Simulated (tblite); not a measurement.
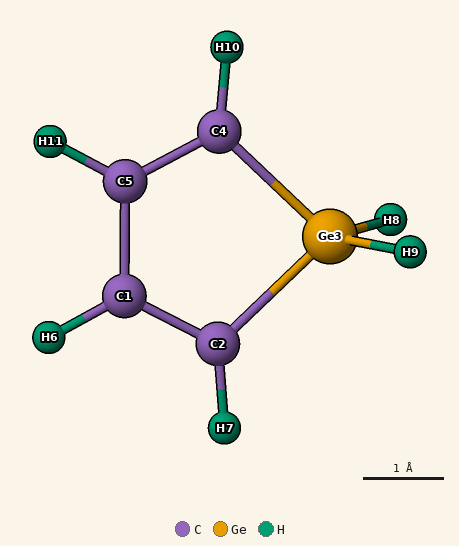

**Figure 1.** The structure (ball-and-stick view, seen at a tilt; atoms are numbered from 1 in the order of the input). Sticks mark near contacts.

# Run report: C4H6Ge, frequency calculation

- system: C4H6Ge
- method: GFN2-xTB harmonic vibrations, gas phase (tblite 0.8.0)

The input
```
{"job": {"kind": "ir", "xc": "GFN2-xTB", "basis": "xTB"}, "charge": 0, "multiplicity": 1}
C     -1.045938     0.747372    -0.430423
C      0.168010     1.299916    -0.336686
Ge     1.414207    -0.056403     0.305359
C     -0.085557    -1.302733     0.349449
C     -1.182827    -0.657575    -0.059898
H     -1.924455     1.283743    -0.763043
H      0.356452     2.329353    -0.589888
H      2.045219     0.233227     1.635412
H      2.517088    -0.415451    -0.646446
H     -0.098390    -2.339285     0.640608
H     -2.158383    -1.119493    -0.130407
```

The first line tells a small driver script what to run in tblite; the rest is the geometry in Å.

Machine: 1 CPU thread, shared host.

Run as:
```bash
OMP_NUM_THREADS=1 python <driver script> task.json out
```

What the program printed
```
mode    cm-1     km/mol
  1     217.0      0.17
  2     346.5      0.00
  3     389.9     19.71
  4     431.7     50.13
  5     535.0     54.33
  6     571.0     42.31
  7     589.4      0.00
  8     683.5      0.86
  9     709.4    108.46
 10     778.9      0.01
 11     782.4     61.16
 12     825.9    200.45
 13     911.6      0.00
 14     913.1      0.68
 15     985.6      4.68
 16    1108.8      2.91
 17    1111.0      0.62
 18    1249.3      0.45
 19    1308.8      0.08
 20    1544.2      0.91
 21    1613.4      3.90
 22    1965.3    269.52
 23    2021.4    497.21
 24    3046.9     15.20
 25    3056.6     91.43
 26    3090.5      5.55
 27    3093.1     80.43
```

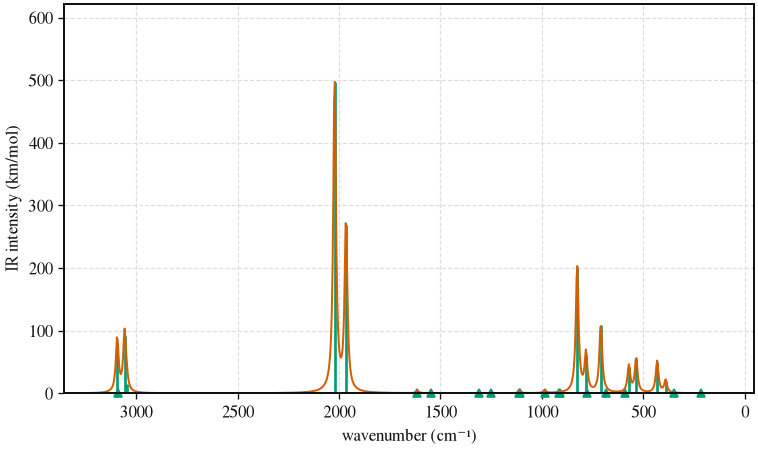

**Figure 2.** Harmonic infrared spectrum, unscaled: sticks (degenerate modes added up, dark ones marked on the axis) with a Lorentzian envelope of 16 cm⁻¹ full width, scaled to the tallest stick. 27 modes from 217 to 3093 cm⁻¹, none imaginary. The strongest line is at 2021 cm⁻¹ (497 km/mol).

Key numbers

- outcome: converged
- total energy: −366.3154 eV
- zero-point energy: 48.4340 kcal/mol
- peak memory: 0.18 GiB

Cost: a run of the GFN2-xTB harmonic vibrations calculation behind this (11 atoms in its input) took 0.27 s of wall time on one thread of Intel Xeon at 2.7 GHz. The machine was shared with other jobs, which can slow a run.
